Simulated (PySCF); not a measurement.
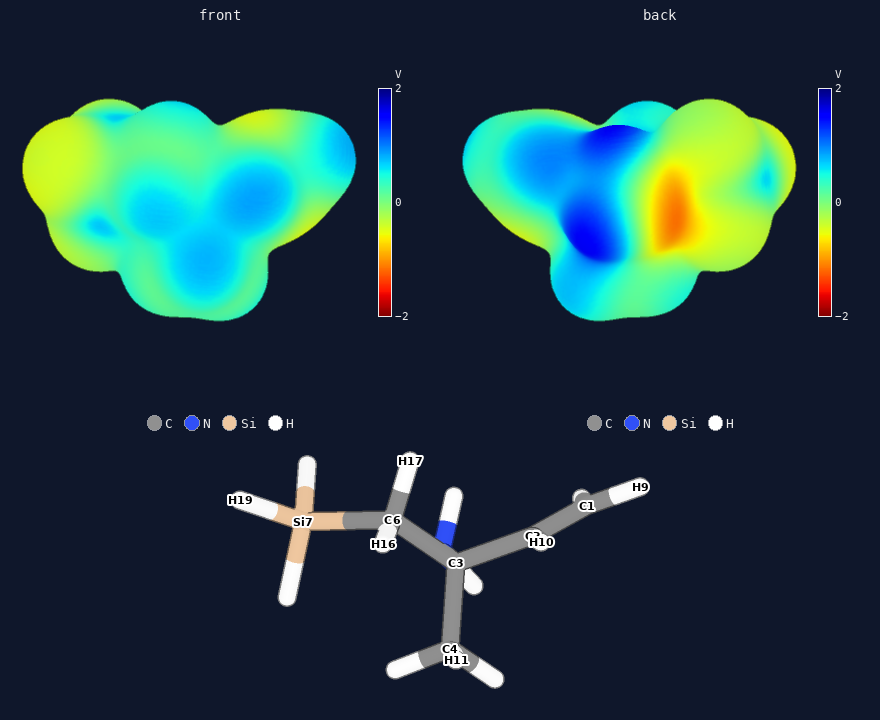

*C₅H₁₃NSi (SMILES C=C[C@](C)(N)C[SiH3]). The molecular electrostatic potential painted on the density surface at 0.002 e/bohr³, seen from the front and from behind; red is negative and blue positive. The bare structure is drawn below in the same view.*

Geometry: GFN2-xTB.

These are results of CAM-B3LYP/def2-SVPD, SCF density, gas phase in PySCF, not measurements.

```csv
atom,x (Å),y (Å),z (Å)
C,-2.4690,0.9075,-0.5494
C,-1.4523,0.1542,-0.9257
C,-0.2522,-0.2136,-0.0846
C,-0.2344,-1.7355,0.0860
N,-0.2260,0.3907,1.2429
C,1.0304,0.2669,-0.7720
Si,2.3814,0.4939,0.5519
H,-2.5453,1.3336,0.4390
H,-3.2839,1.1345,-1.2158
H,-1.4241,-0.2526,-1.9285
H,-0.1743,-2.2276,-0.8815
H,-1.1437,-2.0686,0.5849
H,0.6217,-2.0285,0.6863
H,-0.3987,1.3872,1.1710
H,-0.9367,-0.0122,1.8455
H,1.3281,-0.4288,-1.5546
H,0.8422,1.2250,-1.2606
H,2.2189,1.7569,1.2689
H,3.6576,0.5616,-0.1815
H,2.4551,-0.6340,1.4749
```

### Where is the surface potential most negative and most positive?

The most negative region (about −1.1 V, or −25 kcal/mol for a unit charge) lies over N5, the most positive (about +1.5 V, or +35 kcal/mol for a unit charge) over H14 and H15. N5 is a likely acceptor of a hydrogen bond.

### What dipole moment does the calculation give?

Its dipole moment is 2.03 D.

The TDDFT CAM-B3LYP/def2-SVPD run behind this (20 atoms in its input) took 73 s on one thread of Arm Neoverse V1, with a peak memory of 1.1 GiB. The host was shared with other jobs, which can slow a run.
